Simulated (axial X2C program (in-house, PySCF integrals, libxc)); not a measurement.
**Run report: TaH, relativistic diatomic calculation**

TaH, single determinant with M_S = 2 and |Λ| = 1 (not the lowest found). Computed at this level: PBE0, spin-free X2C-1e, Ta dyall-v3z, H dyall-v3z (cores contracted) (axial X2C program (in-house, PySCF integrals, libxc)).

The program's output:
```
spin-free X2C-1e  PBE0
basis functions 184  fitting functions 1000  grid points 5072
iter        total energy     max residual
   1     -15605.711653106     2.11e+00
   2     -15605.773216426     1.77e-03
   3     -15605.773202678     2.36e-03
   4     -15605.773266112     3.43e-04
   5     -15605.773267160     2.24e-04
   6     -15605.773267806     1.03e-05
   7     -15605.773267808     4.43e-06
converged
one-electron -21463.49450093  Coulomb 6156.95570980  exact exchange -78.99223625  xc functional -242.03013461  nuclear repulsion 21.78789419
```

The points of the curve:

| R (Å) | E (hartree) | dipole (D; origin at the first atom, positive when the second is positive) | highest filled (eV) | lowest empty (eV) |
| --- | --- | --- | --- | --- |
| 1.542 | −15605.757461 | −1.73 | −4.45 | −2.15 |
| 1.613 | −15605.766433 | −1.84 | −4.53 | −2.19 |
| 1.667 | −15605.770464 | −1.93 | −4.58 | −2.23 |
| 1.720 | −15605.772631 | −2.02 | −4.63 | −2.27 |
| 1.773 | −15605.773268 | −2.12 | −4.68 | −2.31 |
| 1.835 | −15605.772446 | −2.23 | −4.75 | −2.36 |
| 1.897 | −15605.770289 | −2.35 | −4.81 | −2.41 |
| 1.977 | −15605.766025 | −2.51 | −4.88 | −2.48 |
| 2.074 | −15605.759203 | −2.71 | −4.97 | −2.57 |

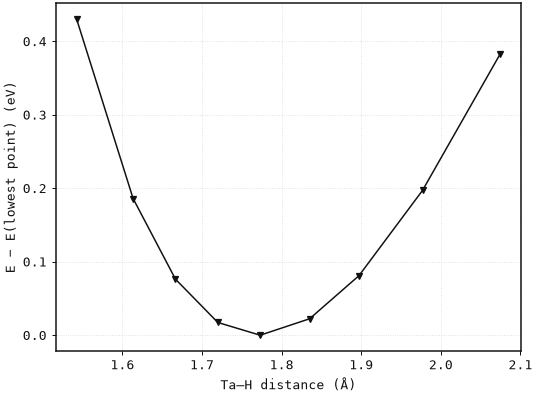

*Energy at 9 bond lengths, for one set of occupations held fixed; the line joins the points.*

A polynomial of degree 6 through 9 points gives rₑ = 1.772 Å, ωₑ = 1808 cm⁻¹, ωₑxₑ = 25 cm⁻¹ and Bₑ = 5.359 cm⁻¹. The minimum lies 2.69 eV below Ta + H, each computed as one determinant at the same level.

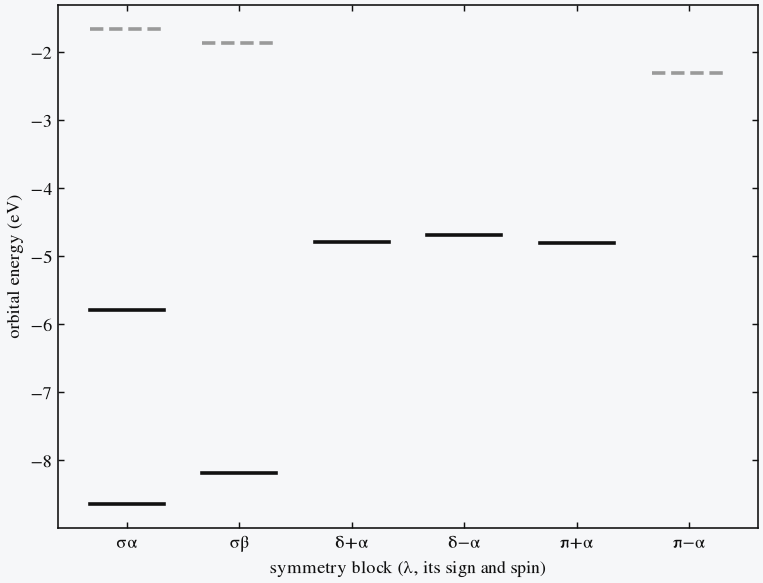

*Orbital energies near the frontier at 1.77 Å, filled (solid) and empty (dashed); a label such as π−α means λ = −1 and α spin.*

The highest filled orbital (δ−α; 100 % Ta d) lies at −4.68 eV, the lowest empty one (π−α; 93 % Ta d, 3 % Ta p) at −2.31 eV.

Input file:
```
{"zs": [73, 1], "q": 0, "bas": ["dyall-v3z", "dyall-v3z"], "levels": ["PBE0", "HF", "B3LYP", "PW91"], "cc": false, "r0": 1.78, "npts": 10, "nst": 2, "ntry": 6}
```

The line is the task of a batch: nuclear charges, charge, bases, the levels to run, a first guess of the distance and further settings. This report covers PBE0 without spin-orbit coupling. The log is that of the reference distance 1.773 Å.

Launched within a batch (the task file carries these settings):
```bash
python <driver script> task.json out
```

Results in brief:

```
                    quantity                      value
                     outcome                  converged
              bond length rₑ                    1.772 Å
                          ωₑ                  1808 cm⁻¹
       energy at the minimum       −15605.77327 hartree
   depth below the fragments                    2.69 eV
largest ⟨S²⟩ along the curve                       6.01
                    hardware  1 CPU thread, shared host
                   wall time                      8.3 s
```

Remarks:

Caveats: 9 of the 10 points asked for were kept.
